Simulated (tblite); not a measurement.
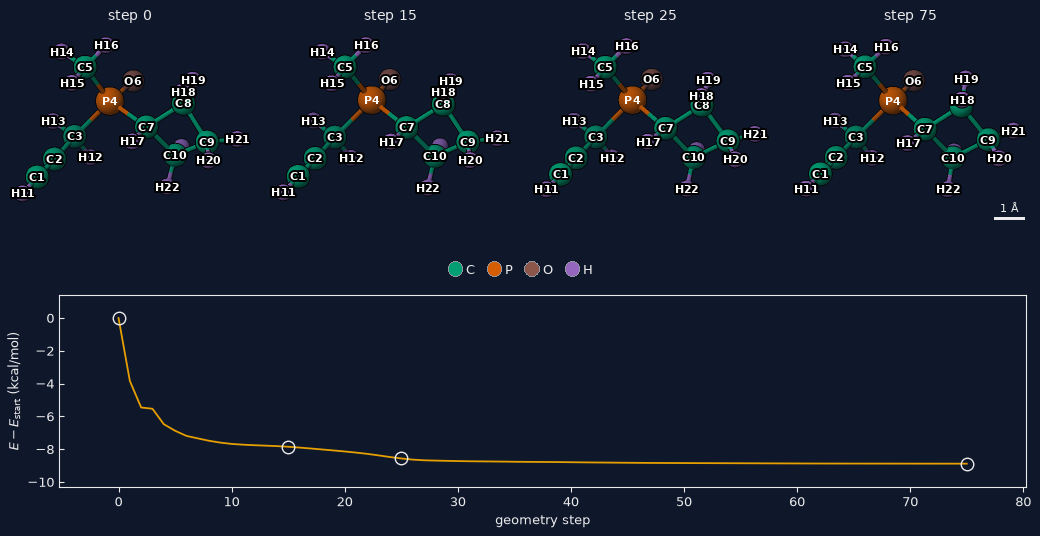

Frames of a relaxation of C8H13OP, marked on the history of the run. Style: ball-and-stick. Shown face on.

The calculation used GFN2-xTB geometry optimisation, gas phase (tblite). 

Describe the path.

Answer. After 75 geometry steps the energy has fallen by 8.88 kcal/mol. An H atom moves most after the best rigid fit: 0.48 Å. Largest moves by element: H 0.48 Å, C 0.20 Å, P 0.11 Å, O 0.04 Å. Near-neighbour distances that change, for instance: C–P 1.778 → 1.850 Å, C–P 1.789 → 1.832 Å, O–P 1.507 → 1.468 Å, C–P 1.810 → 1.838 Å. Among the angles between lasting bonds that change: O–P–C 104.7° → 114.6°, P–C–C 117.9° → 113.3°, P–C–C 118.1° → 114.0°. From step 0 to 15: the O atom moves most (0.16 Å), energy −7.85 kcal/mol. From step 15 to 25: an H atom moves most (0.25 Å), energy −0.71 kcal/mol. From step 25 to 75: H atoms move most (0.19 Å), energy −0.32 kcal/mol.
